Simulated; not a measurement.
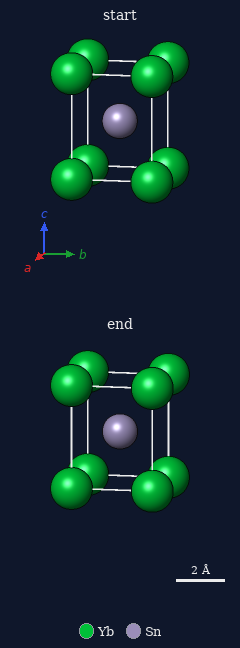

The structure of solid YbSn (built on the CuAu type) before (top) and after (bottom) a relaxation, at one scale.

A spheres-only model of the cell of the calculation, seen slightly off an axis.

The calculation used DFT PBE, scalar-relativistic, plane waves, PAW.

Input file:
```yaml
crystal:
  lattice:
    - [3.4679008504, 0.0, 0.0]
    - [0.0, 3.4679008504, 0.0]
    - [0.0, 0.0, 4.5454271859]
  atoms:
    - { symbol: Yb, position: [0.0, 0.0, 0.0] }
    - { symbol: Sn, position: [0.5, 0.5, 0.5] }
basis:
  ecutwfc: 420
  ecutrho_ratio: 4
kpoints:
  mp_grid: { grid: [10, 10, 8] }
hamiltonian:
  xc: pbe
scf:
  occupations: { method: gaussian, width: 0.05 }
output:
  forces: true
  stress: true
  eigenvalues: true
relax:
  f_tol: 0.01
  max_steps: 60
  cell: { stress_tol: 0.04 }
```

Command:
```bash
dft run input.yaml --threads 2 --pin off --max-ram 2662MiB --backend cpu --events-out ev --progress --plain --runs-dir out
```

> What changed between the two?

Over 3 accepted moves (4 points after the start) the energy falls by 3.9 meV per atom. All forces vanish by symmetry, so only the cell relaxes. Pressure: −0.73 GPa at the start and 0.00 GPa at the end. At 1 point the geometry stayed and the basis and grid were re-selected for the new cell (energy shift of 0.1 meV per atom at most each time). No atom moves by more than 0.005 Å relative to the cell. The drawn cell changes as follows: a = b 3.468 → 3.490 Å (+0.6 %), c 4.545 → 4.427 Å (−2.6 %); the volume changes by −1.3 %. Among the contacts that change: Yb1–Sn2 3.343 → 3.315 Å, Yb1–Yb1 3.468 → 3.490 Å, Sn2–Sn2 3.468 → 3.490 Å. The space group stays P4/mmm (No. 123).

Limits of the set-up: 4f states are treated without a Hubbard U.

The PBE cell relaxation behind this (2 atoms in its input) took 6 s of wall time on 2 threads of AMD EPYC 9R45 (Zen 5), with a peak memory of 0.5 GiB. The host was shared, and the program was a development build.
